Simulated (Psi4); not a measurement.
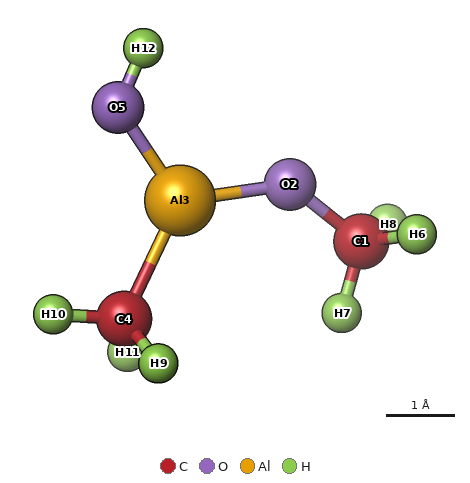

Fig. 1: The input geometry (ball-and-stick view, seen at a tilt; atoms are numbered from 1 in the order of the input). Sticks mark near contacts. Bond lengths as drawn: Al–C 1.94 Å, Al–O 1.69 Å, C–H 1.09 to 1.10 Å, C–O 1.40 Å and H–O 0.96 Å.

## Single-point calculation of C2H7AlO2

- system: C2H7AlO2
- method: TPSSh/aug-cc-pVDZ, RKS (Psi4 1.11)

The geometry comes from this level: PBE0-D4/def2-TZVP.

**The input (job.py)**
```python
import psi4

psi4.set_memory('1600 MB')
psi4.set_num_threads(1)
psi4.set_output_file('run.log', False)

m = psi4.geometry("""
C     -1.404700    -0.274300     1.507100
O     -0.217900     0.396400     1.210800
Al     0.797400     0.468400    -0.138700
C      0.451400    -0.514700    -1.773000
O      2.171000     1.453800    -0.023400
H     -2.196100     0.442900     1.751600
H     -1.761400    -0.896000     0.674900
H     -1.266100    -0.926900     2.376200
H     -0.519800    -0.248600    -2.200500
H      1.216700    -0.314600    -2.525900
H      0.432100    -1.593500    -1.591900
H      2.374200     1.952100     0.766700
symmetry c1
""")

psi4.set_options(dict(basis='aug-cc-pVDZ', scf_type='df', guess='sadno'))

energy_value, wavefunction = psi4.energy('tpssh', return_wfn=True)
print('E =', round(energy_value, 9))
```

Hardware: 1 thread of Intel Xeon @ 3.00GHz (Skylake/Cascade Lake), 64 GiB of memory available, shared host.

Run as:
```bash
python job.py
```

**Log**
```
:18:29:07,97 INFO     [psi4.driver.driver:534] Return energy(): -473.45308839143837

    h
    h
    h

    -----------------------------------------------------------------------

    Memory:     1.5 GiB
    Threads:    1
                ecpint, einsums, f̶o̶r̶t̶e̶, gauxc, gcp, g̶d̶m̶a̶, geometric, g̶p̶u̶_̶d̶f̶c̶c̶,
                i̶n̶t̶e̶g̶r̶a̶t̶o̶r̶x̶x̶, i̶p̶i̶, libefp, m̶d̶i̶, m̶p̶2̶d̶, m̶r̶c̶c̶, ooo,
                o̶p̶e̶n̶f̶e̶r̶m̶i̶o̶n̶p̶s̶i̶4̶, pcmsolver, p̶s̶i̶4̶f̶o̶c̶k̶c̶i̶, p̶s̶i̶x̶a̶s̶,
                p̶y̶e̶i̶n̶s̶u̶m̶s̶, r̶e̶s̶p̶, s̶i̶m̶i̶n̶t̶, s̶n̶s̶m̶p̶2̶,
                v̶2̶r̶d̶m̶_̶c̶a̶s̶s̶c̶f̶

   => Loading Basis Set <=

    Name: AUG-CC-PVDZ
    Role: ORBITAL
    Keyword: BASIS

         ---------------------------------------------------------
                                   SCF
                              RKS Reference
                        1 Threads,   1525 MiB Core
         ---------------------------------------------------------

  ==> Geometry <==

    Molecular point group: c1
    Full point group: C1

    Geometry (in Angstrom), charge = 0, multiplicity = 1:

       Center              X                  Y                   Z               Mass
    ------------   -----------------  -----------------  -----------------  -----------------
         C           -1.844364335994    -0.620498816185     1.381531340914    12.000000000000
         O           -0.657564335994     0.050201183815     1.085231340914    15.994914619570
         AL           0.357735664006     0.122201183815    -0.264268659086    26.981538530000
         C            0.011735664006    -0.860898816185    -1.898568659086    12.000000000000
         O            1.731335664006     1.107601183815    -0.148968659086    15.994914619570
         H           -2.635764335994     0.096701183815     1.626031340914     1.007825032230
         H           -2.201064335994    -1.242198816185     0.549331340914     1.007825032230
         H           -1.705764335994    -1.273098816185     2.250631340914     1.007825032230
         H           -0.959464335994    -0.594798816185    -2.326068659086     1.007825032230
         H            0.777035664006    -0.660798816185    -2.651468659086     1.007825032230
         H           -0.007564335994    -1.939698816185    -1.717468659086     1.007825032230
         H            1.934535664006     1.605901183815     0.641131340914     1.007825032230

  Running in c1 symmetry.

  Rotational constants: A =      0.17922  B =      0.09185  C =      0.06213 [cm^-1]
  Rotational constants: A =   5372.76097  B =   2753.66750  C =   1862.61730 [MHz]
  Nuclear repulsion =  223.796542925983346

  Charge       = 0
  Multiplicity = 1
  Electrons    = 48
  Nalpha       = 24
  Nbeta        = 24

  ==> Algorithm <==

  SCF Algorithm Type is DF.
  DIIS enabled.
  MOM disabled.
  Fractional occupation disabled.
  Guess Type is SADNO.
  Energy threshold   = 1.00e-06
  Density threshold  = 1.00e-06
  Integral threshold = 1.00e-12

  ==> Primary Basis <==

  Basis Set: AUG-CC-PVDZ
    Blend: AUG-CC-PVDZ
    Number of shells: 82
    Number of basis functions: 182
    Number of Cartesian functions: 192
    Spherical Harmonics?: true
    Max angular momentum: 2

  ==> DFT Potential <==

   => LibXC <=

    Version 7.1.2

   => Composite Functional: TPSSH <=

    TPSSh Hyb-GGA Exchange-Correlation Functional

    Deriv               =              1
    GGA                 =           TRUE
    Meta                =           TRUE

    Exchange Hybrid     =           TRUE
    MP2 Hybrid          =          FALSE

   => Exchange Functionals <=

    0.9000   Tao, Perdew, Staroverov & Scuseria

   => Exact (HF) Exchange <=

    0.1000               HF

   => Correlation Functionals <=

    1.0000   Tao, Perdew, Staroverov & Scuseria

   => LibXC Density Thresholds  <==

    XC_HYB_MGGA_XC_TPSSH:  1.00E-15

   => Molecular Quadrature <=

    Radial Scheme          =       TREUTLER
    Pruning Scheme         =           NONE
    Nuclear Scheme         =       TREUTLER

    Blocking Scheme        =         OCTREE
    BS radius alpha        =              1
    Pruning alpha          =              1
    Radial Points          =             75
    Spherical Points       =            302
    Total Points           =         259702
    Total Blocks           =           2004
    Max Points             =            256
    Max Functions          =            182
    Weights Tolerance      =       1.00E-15

   => Loading Basis Set <=

    Name: (AUG-CC-PVDZ AUX)
    Role: JKFIT
    Keyword: DF_BASIS_SCF

  ==> Integral Setup <==

  DFHelper Memory: AOs need 0.179 GiB; user supplied 0.179 GiB.
  SCF_SUBTYPE=INCORE selected. In-core MEM_DF algorithm will be used.
  Using in-core AOs.

  ==> MemDFJK: Density-Fitted J/K Matrices <==

    J tasked:                   Yes
    K tasked:                   Yes
    wK tasked:                   No
    Memory [MiB]:               183
    Algorithm:                 Core
    Schwarz Cutoff:           1E-12
    Mask sparsity (%):       0.8634
    Fitting Condition:        1E-10

   => Auxiliary Basis Set <=

  Basis Set: (AUG-CC-PVDZ AUX)
    Blend: AUG-CC-PVDZ-JKFIT
    Number of shells: 236
    Number of basis functions: 696
    Number of Cartesian functions: 799
    Spherical Harmonics?: true
    Max angular momentum: 3

  Cached 25.0% of DFT collocation blocks in 0.712 [GiB].

  Minimum eigenvalue in the overlap matrix is 1.4296822276E-04.
  Reciprocal condition number of the overlap matrix is 1.2210767301E-05.
    Using symmetric orthogonalization.

  ==> Pre-Iterations <==

   -------------------------------------------------------
    Irrep   Nso     Nmo     Nalpha   Nbeta   Ndocc  Nsocc
   -------------------------------------------------------
     A        182     182      24      24      24       0
   -------------------------------------------------------
    Total     182     182      24      24      24       0
   -------------------------------------------------------

  ==> Iterations <==

                           Total Energy        Delta E     RMS |[F,P]|

   @DF-RKS iter   1:  -471.67616996353445   -4.71676e+02   1.07529e-02 ADIIS/DIIS
   @DF-RKS iter   2:  -472.61700590942007   -9.40836e-01   7.37453e-03 ADIIS/DIIS
   @DF-RKS iter   3:  -473.17635999986754   -5.59354e-01   4.32410e-03 ADIIS/DIIS
   @DF-RKS iter   4:  -473.41873939216225   -2.42379e-01   1.62008e-03 ADIIS/DIIS
   @DF-RKS iter   5:  -473.45047880914058   -3.17394e-02   4.18564e-04 ADIIS/DIIS
   @DF-RKS iter   6:  -473.45293141336526   -2.45260e-03   1.08406e-04 ADIIS/DIIS
   @DF-RKS iter   7:  -473.45305035891948   -1.18946e-04   5.45733e-05 DIIS
   @DF-RKS iter   8:  -473.45308738810343   -3.70292e-05   7.74235e-06 DIIS
   @DF-RKS iter   9:  -473.45308823706040   -8.48957e-07   3.03554e-06 DIIS
   @DF-RKS iter  10:  -473.45308839143837   -1.54378e-07   3.36591e-07 DIIS
  Energy and wave function converged.

  ==> Post-Iterations <==

   Electrons on quadrature grid:
      Ntotal   =   47.9999733381 ; deviation = -2.666e-05

    Orbital Energies [Eh]
    ---------------------

    Doubly Occupied:

       1A    -55.922529     2A    -19.053627     3A    -19.051302
       4A    -10.166423     5A    -10.100809     6A     -4.078803
       7A     -2.626444     8A     -2.621434     9A     -2.619297
      10A     -0.969812    11A     -0.949444    12A     -0.665422
      13A     -0.652381    14A     -0.478549    15A     -0.452005
      16A     -0.422681    17A     -0.419552    18A     -0.380308
      19A     -0.378184    20A     -0.317579    21A     -0.306965
      22A     -0.301037    23A     -0.263453    24A     -0.262847

    Virtual:

      25A     -0.028129    26A     -0.004235    27A     -0.001470
      28A      0.007410    29A      0.025674    30A      0.029743
      31A      0.033775    32A      0.041832    33A      0.042211
      34A      0.045757    35A      0.051408    36A      0.059131
      37A      0.070963    38A      0.076987    39A      0.096242
      40A      0.098265    41A      0.104442    42A      0.114827
      43A      0.119944    44A      0.120390    45A      0.127697
      46A      0.134088    47A      0.136294    48A      0.146817
      49A      0.148918    50A      0.160459    51A      0.172559
      52A      0.180016    53A      0.188944    54A      0.193285
      55A      0.199262    56A      0.203882    57A      0.211329
      58A      0.234638    59A      0.238316    60A      0.256348
      61A      0.272598    62A      0.279075    63A      0.283828
      64A      0.289137    65A      0.291792    66A      0.310276
      67A      0.311758    68A      0.320679    69A      0.332936
      70A      0.338521    71A      0.346596    72A      0.362553
      73A      0.372496    74A      0.381879    75A      0.393689
      76A      0.401543    77A      0.406498    78A      0.408855
      79A      0.420058    80A      0.426851    81A      0.437613
      82A      0.440150    83A      0.458344    84A      0.469209
      85A      0.476397    86A      0.489500    87A      0.492264
      88A      0.502355    89A      0.513270    90A      0.521456
      91A      0.537475    92A      0.543799    93A      0.561568
      94A      0.569528    95A      0.586121    96A      0.602355
      97A      0.613876    98A      0.614592    99A      0.626316
     100A      0.648974   101A      0.675149   102A      0.683877
     103A      0.707591   104A      0.716832   105A      0.737679
     106A      0.768041   107A      0.789181   108A      0.799543
     109A      0.811480   110A      0.833344   111A      0.868888
     112A      0.909474   113A      0.922224   114A      0.930283
     115A      0.941686   116A      0.955283   117A      0.962993
     118A      1.010982   119A      1.019498   120A      1.067044
     121A      1.077152   122A      1.117340   123A      1.153299
     124A      1.161552   125A      1.165910   126A      1.192586
     127A      1.254408   128A      1.297845   129A      1.342772
     130A      1.392912   131A      1.422608   132A      1.435095
     133A      1.532583   134A      1.549629   135A      1.558691
     136A      1.581760   137A      1.585243   138A      1.642403
     139A      1.655285   140A      1.658972   141A      1.688705
     142A      1.761696   143A      1.790099   144A      1.805811
     145A      1.876259   146A      1.884087   147A      1.907748
     148A      1.927610   149A      1.934380   150A      1.970396
     151A      1.975359   152A      1.983775   153A      2.020764
     154A      2.023019   155A      2.094279   156A      2.148604
     157A      2.194433   158A      2.214448   159A      2.246669
     160A      2.284588   161A      2.368815   162A      2.376084
     163A      2.406478   164A      2.501795   165A      2.537907
     166A      2.554038   167A      2.631010   168A      2.651408
     169A      2.675871   170A      2.704953   171A      2.785710
     172A      2.954798   173A      3.330859   174A      3.360495
     175A      3.370220   176A      3.408019   177A      3.437230
     178A      3.455386   179A      3.549267   180A      3.573926
     181A      3.746961   182A      3.936600

    Final Occupation by Irrep:
              A
    DOCC [    24 ]
    NA   [    24 ]
    NB   [    24 ]

  @DF-RKS Final Energy:  -473.45308839143837

   => Energetics <=

    Nuclear Repulsion Energy =            223.7965429259833456
    One-Electron Energy =               -1097.0040904301213232
    Two-Electron Energy =                 444.4702604327489439
    DFT Exchange-Correlation Energy =     -44.7158013200493016
    Empirical Dispersion Energy =           0.0000000000000000
    VV10 Nonlocal Energy =                  0.0000000000000000
    Total Energy =                       -473.4530883914383708

Computation Completed

Properties will be evaluated at   0.000000,   0.000000,   0.000000 [a0]

Properties computed using the SCF density matrix

 Multipole Moments:

 ------------------------------------------------------------------------------------
     Multipole            Electronic (a.u.)      Nuclear  (a.u.)        Total (a.u.)
 ------------------------------------------------------------------------------------

 L = 1.  Multiply by 2.5417464519 to convert [e a0] to [Debye]
 Dipole X            :          4.4215223           -4.8246373           -0.4031150
 Dipole Y            :          3.6398470           -3.8651384           -0.2252914
 Dipole Z            :          1.3846178           -1.2765018            0.1081160
 Magnitude           :                                                    0.4742858

 ------------------------------------------------------------------------------------

	total time  =         73 seconds =       1.22 minutes
```

**Standard output**
```
E = -473.453088391
```

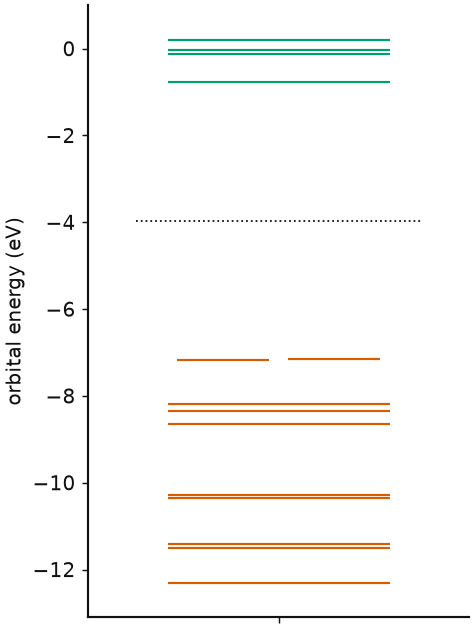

Fig. 2: Orbital energies near the frontier; the dotted line parts filled from empty levels, and levels within 0.02 eV of each other stand side by side. Highest filled −7.15 eV, lowest empty −0.77 eV, 6.38 eV apart.

**Summary**

- outcome: converged
- total energy: −473.453088 hartree
- basis functions: 182
- HOMO: −7.15 eV
- LUMO: −0.77 eV
- dipole moment: 1.21 D
- wall time: 74 s
- peak memory: 1.2 GiB
